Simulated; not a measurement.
Input file:

```
crystal:
  periodic: [false, false, false]
  atoms:
    - { symbol: C, position_ang: [-1.5408, -1.263, 0.3961] }
    - { symbol: O, position_ang: [-0.8776, -0.7331, -0.7185] }
    - { symbol: As, position_ang: [0.8804, -1.0669, -0.4055] }
    - { symbol: Si, position_ang: [1.4727, 1.2057, -0.2265] }
    - { symbol: O, position_ang: [0.7762, 1.7998, 1.2361] }
    - { symbol: H, position_ang: [-1.4503, -2.3003, 0.4889] }
    - { symbol: H, position_ang: [-1.2579, -0.6926, 1.3209] }
    - { symbol: H, position_ang: [-2.6307, -1.0073, 0.2151] }
    - { symbol: H, position_ang: [1.2602, -1.0653, -1.8748] }
    - { symbol: H, position_ang: [0.7886, 1.9135, -1.328] }
    - { symbol: H, position_ang: [2.8461, 1.3856, -0.2338] }
    - { symbol: H, position_ang: [1.0679, 1.24507, 1.97551] }
basis:
  gaussian: { orbitals: def2-SVP }
hamiltonian:
  xc: hf
relax:
  f_tol: 0.015
  max_steps: 40
output:
  orbitals: {}
```

Command:

```sh
dft run input.yaml --threads 2 --pin off --max-ram 3072MiB --backend cpu --events-out ev --progress --plain --runs-dir out
```

The fields are those of the relaxed geometry.

Method: RHF/def2-SVP.

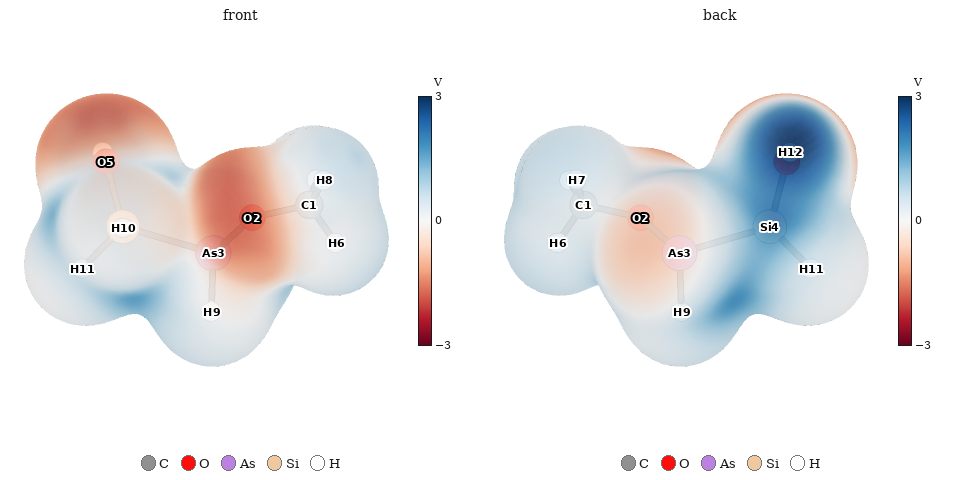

CH7AsO2Si (SMILES CO[AsH][SiH2]O). The molecular electrostatic potential painted on the density surface at 0.002 e/bohr³, seen from the front and from behind; red is negative and blue positive.

> Which sites attract a positive test charge, and which a negative one?

A positive charge is drawn to the negative regions and a negative charge to the positive ones. The most negative region (about −1.7 V) lies over O2, the most positive (about +2.8 V) over H12. O2 is a likely acceptor of a hydrogen bond.

Timing: the run behind this (12 atoms in its input) needed 96 s (wall time) on 2 threads of Arm Neoverse V2, with a peak memory of 0.31 GiB. The host was shared with other jobs. The program was a development build.
